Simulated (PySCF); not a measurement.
## Run report: C$_{3}$H$_{8}$O$_{2}$Si, geometry relaxation

C$_{3}$H$_{8}$O$_{2}$Si, computed with PBE0-D3(BJ)/def2-SVP geometry optimisation, gas phase (PySCF 2.14.0).

It belongs to a series of runs on one base structure; here: constitutional isomer.

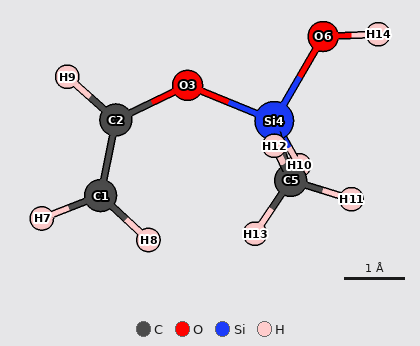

The structure as given in the input (ball-and-stick view, seen at a tilt; atoms are numbered from 1 in the order of the input).

The input
```
{"job": {"xc": "PBE0", "basis": "def2-SVP", "d3": "d3bj", "grid": 1, "shake": 0.01, "kind": "geom"}, "charge": 0, "multiplicity": 1}
C      2.307530     0.399060     0.070000
C      1.716930    -0.606180     0.675270
O      0.467440    -1.078460     0.464320
Si    -0.714350    -0.583850    -0.467630
C     -1.449300     1.090390     0.063510
O     -1.775600    -1.802780    -0.159560
H      3.300250     0.719850     0.303360
H      1.780480     0.992580    -0.691980
H      2.247680    -1.168000     1.453410
H     -0.379070    -0.577070    -1.870370
H     -2.323790     1.376950    -0.505040
H     -1.745880     1.074170     1.124470
H     -0.743400     1.902920    -0.037840
H     -2.696070    -1.754670    -0.429660
```

The first line tells a small driver script what to run in PySCF; the rest is the geometry in Å.

Launched with:
```bash
OMP_NUM_THREADS=1 python <driver script> task.json out
```

Log
```
step   0  E = -558.41451070  max force = 0.062204
step   1  E = -558.42447389  max force = 0.007081
step   2  E = -558.42487664  max force = 0.003115
step   3  E = -558.42491045  max force = 0.002034
step   4  E = -558.42489105  max force = 0.002771
step   5  E = -558.42494555  max force = 0.000936
step   6  E = -558.42495595  max force = 0.000404
optimisation converged
```

Trajectory as extended XYZ (Å, eV, eV/Å), 7 frames, from step=0 to step=6
```
14
Properties=species:S:1:pos:R:3:forces:R:3 step=0 energy=-15195.23281
C     2.3075    0.3991    0.0700   -0.6341   1.1821  -1.1870
C     1.7169   -0.6062    0.6753   -0.3685  -1.1911   0.8571
O     0.4674   -1.0785    0.4643    2.9856  -0.3867   1.7211
Si   -0.7144   -0.5838   -0.4676   -3.1987   1.2895  -0.5577
C    -1.4493    1.0904    0.0635    0.4547  -0.8860   0.4183
O    -1.7756   -1.8028   -0.1596   -0.6363  -0.4069  -0.0106
H     3.3003    0.7198    0.3034    0.7710   0.0430   0.3188
H     1.7805    0.9926   -0.6920    0.1119  -0.1221   0.0558
H     2.2477   -1.1680    1.4534   -0.1221  -0.0970  -0.0287
H    -0.3791   -0.5771   -1.8704    0.4601   0.1236  -0.9638
H    -2.3238    1.3769   -0.5050   -0.5730   0.0060  -0.4871
H    -1.7459    1.0742    1.1245    0.0253  -0.1657   0.0170
H    -0.7434    1.9029   -0.0378    0.5814   0.5086  -0.1257
H    -2.6961   -1.7547   -0.4297    0.1427   0.1026  -0.0276
14
Properties=species:S:1:pos:R:3:forces:R:3 step=1 energy=-15195.50392
C     2.2654    0.4180    0.0345    0.1194   0.0616   0.0520
C     1.7162   -0.6043    0.6953   -0.1043  -0.0104  -0.0169
O     0.4876   -1.1172    0.5292   -0.3641  -0.0351  -0.2513
Si   -0.7913   -0.6177   -0.4554    0.2782   0.1234   0.2735
C    -1.3667    1.0698    0.1000   -0.1864   0.0077  -0.0453
O    -1.9296   -1.7930   -0.1951    0.1906   0.0048   0.0837
H     3.2811    0.7328    0.2828   -0.0445  -0.0246  -0.0231
H     1.7412    0.9647   -0.7504   -0.0332   0.0280  -0.0776
H     2.2688   -1.1322    1.4797    0.0343  -0.0245   0.0168
H    -0.3681   -0.6004   -1.8875    0.0641  -0.0162   0.0365
H    -2.2426    1.4055   -0.4819    0.0227  -0.0363   0.0230
H    -1.6574    1.0457    1.1617   -0.0127  -0.0561   0.0166
H    -0.5950    1.8458   -0.0076    0.1087  -0.0664  -0.0497
H    -2.8201   -1.6344   -0.5116   -0.0726   0.0442  -0.0381
14
Properties=species:S:1:pos:R:3:forces:R:3 step=2 energy=-15195.51488
C     2.2632    0.4030    0.0195    0.0182   0.0155   0.0108
C     1.7082   -0.6026    0.7037    0.0063   0.0047  -0.0642
O     0.4776   -1.1117    0.5431   -0.1602  -0.0070  -0.0559
Si   -0.7816   -0.5976   -0.4442    0.1470  -0.0072   0.0988
C    -1.3850    1.0730    0.1092   -0.0822   0.0583   0.0042
O    -1.9099   -1.7824   -0.2007   -0.0142  -0.0428   0.0195
H     3.2826    0.7121    0.2533   -0.0009   0.0007   0.0005
H     1.7428    0.9308   -0.7843    0.0036  -0.0037   0.0044
H     2.2619   -1.1233    1.4938    0.0000   0.0108  -0.0003
H    -0.3246   -0.5753   -1.8648    0.0287   0.0117   0.0006
H    -2.2518    1.4053   -0.4859    0.0175  -0.0095   0.0050
H    -1.6923    1.0337    1.1663    0.0073  -0.0178  -0.0096
H    -0.6038    1.8426    0.0140    0.0307  -0.0267  -0.0105
H    -2.7980   -1.6247   -0.5293   -0.0019   0.0132  -0.0034
14
Properties=species:S:1:pos:R:3:forces:R:3 step=3 energy=-15195.51580
C     2.2681    0.3998    0.0146   -0.1046  -0.0103  -0.0451
C     1.7025   -0.6024    0.6958    0.0966  -0.0397   0.0804
O     0.4700   -1.1127    0.5480   -0.0021   0.0590  -0.0215
Si   -0.7822   -0.5945   -0.4371    0.0150  -0.0148  -0.0219
C    -1.3926    1.0746    0.1120   -0.0145   0.0147   0.0070
O    -1.9104   -1.7819   -0.2002   -0.0241  -0.0228  -0.0079
H     3.2887    0.7015    0.2522    0.0017  -0.0122   0.0082
H     1.7553    0.9308   -0.7921    0.0056   0.0057   0.0036
H     2.2555   -1.1199    1.4884    0.0121  -0.0013   0.0001
H    -0.3078   -0.5673   -1.8523   -0.0013   0.0100  -0.0062
H    -2.2523    1.4090   -0.4906    0.0058   0.0048  -0.0041
H    -1.7068    1.0314    1.1667    0.0038   0.0050  -0.0015
H    -0.6022    1.8356    0.0215    0.0003  -0.0037   0.0045
H    -2.7965   -1.6211   -0.5333    0.0056   0.0055   0.0043
14
Properties=species:S:1:pos:R:3:forces:R:3 step=4 energy=-15195.51527
C     2.2396    0.3937    0.0067    0.0711  -0.0149   0.0426
C     1.7017   -0.6124    0.7042   -0.0470   0.0795  -0.0722
O     0.4669   -1.1197    0.5612    0.0695  -0.0606   0.1425
Si   -0.7726   -0.5931   -0.4295   -0.0764  -0.0174  -0.0827
C    -1.3835    1.0782    0.1157    0.0343  -0.0323   0.0021
O    -1.9083   -1.7780   -0.2084   -0.0036   0.0040  -0.0236
H     3.2602    0.7075    0.2273    0.0131   0.0153  -0.0150
H     1.7069    0.9142   -0.7938    0.0116  -0.0052   0.0117
H     2.2675   -1.1210    1.4936   -0.0178  -0.0155  -0.0177
H    -0.2764   -0.5593   -1.8377   -0.0278  -0.0007  -0.0074
H    -2.2311    1.4206   -0.4983   -0.0051   0.0129  -0.0092
H    -1.7101    1.0327    1.1660   -0.0026   0.0190   0.0075
H    -0.5814    1.8283    0.0360   -0.0220   0.0133   0.0150
H    -2.7900   -1.6088   -0.5493    0.0030   0.0025   0.0065
14
Properties=species:S:1:pos:R:3:forces:R:3 step=5 energy=-15195.51676
C     2.2546    0.3949    0.0101    0.0035  -0.0097   0.0057
C     1.7031   -0.6084    0.7010   -0.0026   0.0159  -0.0073
O     0.4678   -1.1149    0.5579    0.0200   0.0040   0.0481
Si   -0.7780   -0.5937   -0.4325   -0.0132  -0.0066  -0.0320
C    -1.3893    1.0772    0.1143    0.0083  -0.0192   0.0026
O    -1.9106   -1.7802   -0.2064    0.0023  -0.0036  -0.0128
H     3.2767    0.7002    0.2364    0.0028   0.0020  -0.0036
H     1.7312    0.9221   -0.7919    0.0024   0.0012   0.0023
H     2.2632   -1.1225    1.4908   -0.0025  -0.0101  -0.0078
H    -0.2906   -0.5613   -1.8437   -0.0141   0.0007  -0.0035
H    -2.2407    1.4173   -0.4965    0.0013   0.0062  -0.0033
H    -1.7120    1.0338    1.1661   -0.0023   0.0084   0.0008
H    -0.5921    1.8319    0.0318   -0.0047   0.0064   0.0062
H    -2.7940   -1.6134   -0.5438   -0.0012   0.0045   0.0044
14
Properties=species:S:1:pos:R:3:forces:R:3 step=6 energy=-15195.51704
C     2.2579    0.3936    0.0116   -0.0018   0.0006   0.0011
C     1.7039   -0.6084    0.7020    0.0080  -0.0113  -0.0130
O     0.4672   -1.1120    0.5606   -0.0082   0.0176   0.0208
Si   -0.7788   -0.5933   -0.4327    0.0037  -0.0025  -0.0080
C    -1.3907    1.0777    0.1135   -0.0006  -0.0073   0.0013
O    -1.9112   -1.7799   -0.2072    0.0037  -0.0064  -0.0070
H     3.2824    0.6940    0.2343   -0.0012  -0.0001   0.0021
H     1.7342    0.9255   -0.7870    0.0000   0.0008  -0.0006
H     2.2644   -1.1283    1.4875    0.0005  -0.0028  -0.0014
H    -0.2941   -0.5614   -1.8447   -0.0026   0.0008   0.0003
H    -2.2412    1.4180   -0.4986    0.0020   0.0031  -0.0018
H    -1.7152    1.0360    1.1649   -0.0023   0.0015  -0.0006
H    -0.5946    1.8338    0.0324    0.0012   0.0016   0.0025
H    -2.7949   -1.6122   -0.5430   -0.0024   0.0044   0.0042
```

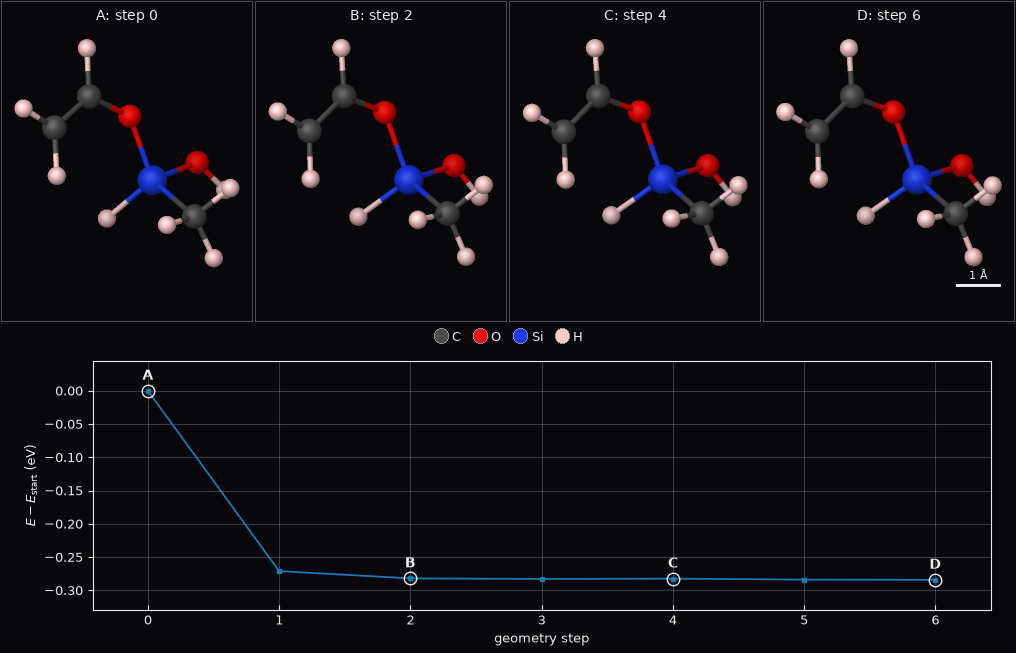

Frames of the relaxation (ball-and-stick view, seen at a tilt) above the curves, on which the letters mark them (steps are counted from 0).

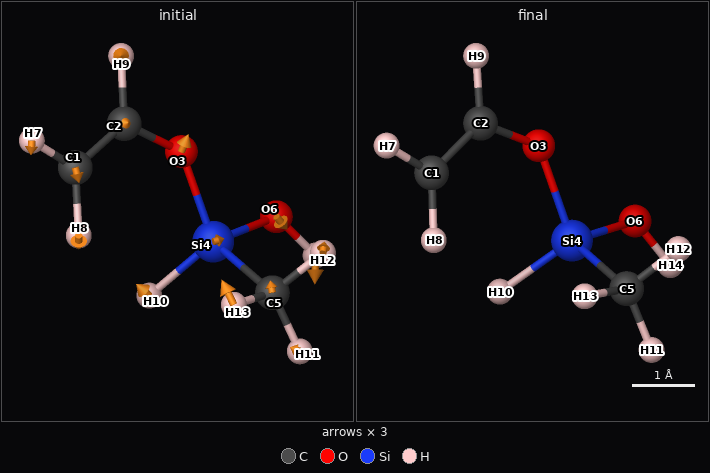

Before (left) and after (right) the relaxation, at one scale (ball-and-stick view, seen at a tilt). The orange arrows give the displacements, magnified 3 times. Over 6 geometry steps the energy falls by 0.284 eV. The largest force component goes from 3.2 to 0.021 eV/Å. The largest move after the best rigid fit is that of H14, 0.16 Å. By element the largest moves are H 0.16 Å, O 0.11 Å, C 0.09 Å, Si 0.07 Å. Among the contacts that change: O3–Si4 1.584 → 1.676 Å, Si4–H10 1.442 → 1.493 Å, Si4–C5 1.904 → 1.861 Å, C1–C2 1.314 → 1.337 Å. Among the angles that change: Si4–O6–H14 121.9° → 117.2°, O3–Si4–H10 113.6° → 109.0°, O3–Si4–O6 98.0° → 101.9°. (Atoms are counted from 1 in the order of the input.)

Summary

```tsv
quantity	value
outcome	converged
total energy	−558.424956 hartree
dipole moment	2.36 D
point group	C1
hardware	1 CPU thread, shared host
wall time	41 s
peak memory	0.5 GiB
```

Hardware: one thread of Arm Neoverse V1. The machine was shared with other jobs.
